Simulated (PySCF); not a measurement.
**C$_{6}$H$_{10}$Ge (SMILES C=C[CH2][GeH2][C]#CC): density, localisation and related maps**

```xyz
17

C    -2.9036   -0.8468    0.5442
C    -1.7623   -0.2057    0.7225
C    -1.5083    1.1977    0.3069
Ge   -0.2565    1.2493   -1.2382
C     1.3127    0.2772   -0.8182
C     2.2873   -0.3598   -0.5037
C     3.4607   -1.1246   -0.1429
H    -3.7573   -0.3679    0.0916
H    -3.0355   -1.8713    0.8481
H    -0.9187   -0.7131    1.1755
H    -1.0508    1.7556    1.1271
H    -2.4399    1.6943    0.0344
H     0.1459    2.6617   -1.5760
H    -0.8683    0.6316   -2.4644
H     3.7568   -1.7640   -0.9741
H     4.2846   -0.4536    0.0990
H     3.2462   -1.7486    0.7246
```

Geometry: GFN2-xTB.

Computed with PySCF, PBE0/def2-SVPD, SCF density, gas phase.

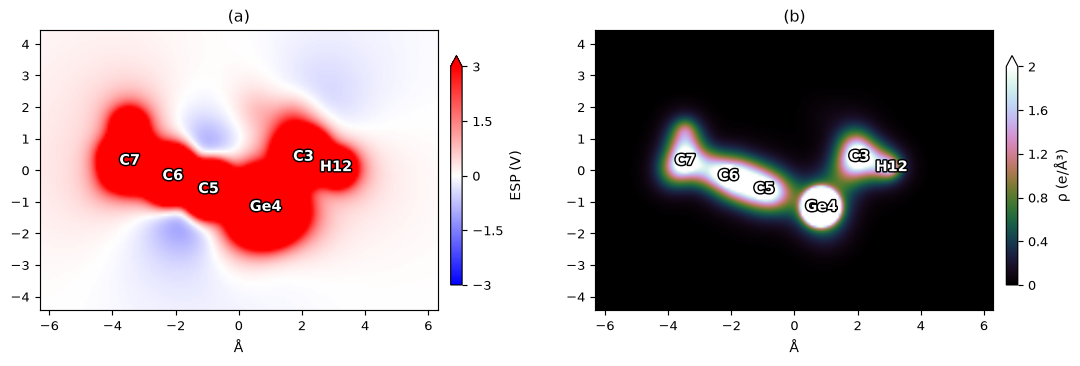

Figure 1. (a) molecular electrostatic potential; (b) total electron density on the plane of atoms C3, Ge4 and C5.

What does the map show?

Answer. The section cuts through C, Ge and H sites. C–C (1.21 Å): ρ is about 2.7 e/Å³ halfway. C–Ge (1.89 Å): ρ is about 0.91 e/Å³ halfway. C–H (1.09 Å): ρ is about 1.9 e/Å³ halfway. C–Ge (1.99 Å): ρ is about 0.83 e/Å³ halfway. In this plane, outside the dense part of the molecule, the potential is most negative (−1.0 V) near C5.

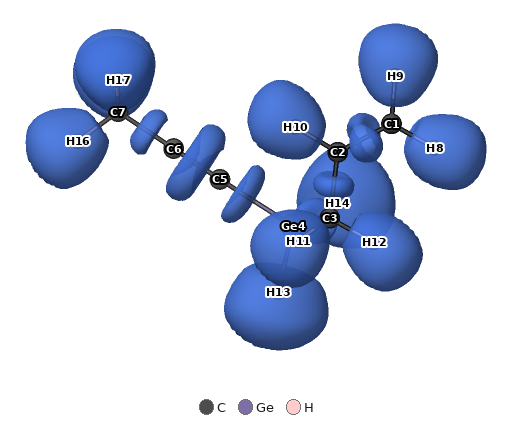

Figure 2. Isosurface of the ELF at 0.8 (blue), seen at a tilt. Core shells and regions of very low density are left out.

What do the ELF domains correspond to?

Answer. The surface consists of four regions between bonded C–C atoms (shared pairs), ten regions around hydrogen nuclei and two lobes of the valence shell of C pointing towards Ge (polar bonds).


C–C (1.21 Å): the ELF peaks at about 0.85 between the atoms; a short, multiple covalent bond. C–Ge (1.89 Å): the ELF peaks at about 0.95 in the valence shell of C, 0.7 Å from its nucleus, and is about 0.60 at the midpoint.

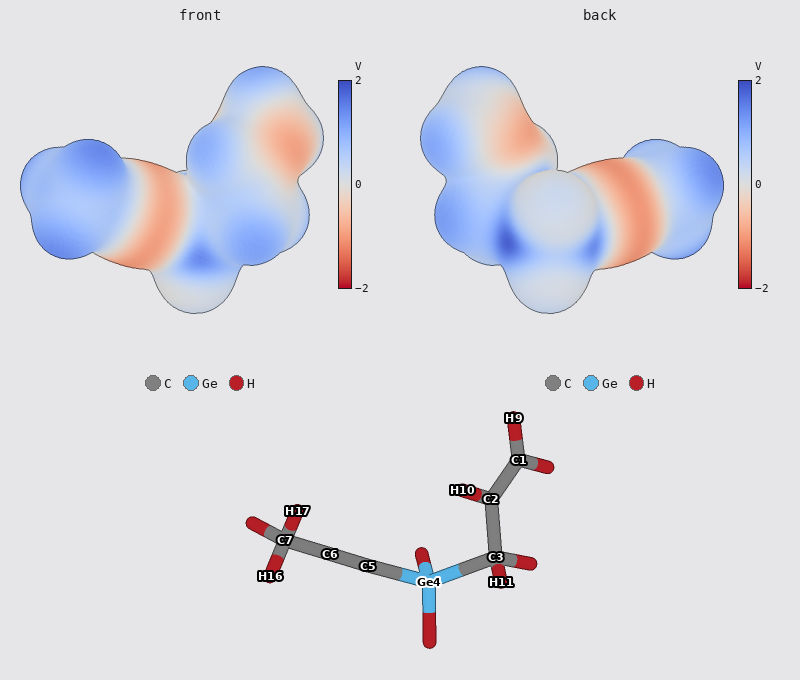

Figure 3. The electrostatic potential painted on the density surface at 0.004 e/bohr³, seen from the front and from behind; red is negative and blue positive. The bare structure is drawn below in the same view.

Where is the surface potential most negative and most positive?

Answer. The most negative region (about −1.0 V, or −23 kcal/mol for a unit charge) lies over C5 and C6, the most positive (about +1.5 V, or +35 kcal/mol for a unit charge) over Ge4.

How polar is the molecule by this calculation?

Answer. Its dipole moment is 1.07 D.

Cost: the TDDFT PBE0/def2-SVPD run behind this (17 atoms in its input) took 54 s of wall time on one thread of Arm Neoverse V2, with a peak memory of 0.97 GiB. The host was shared with other jobs.
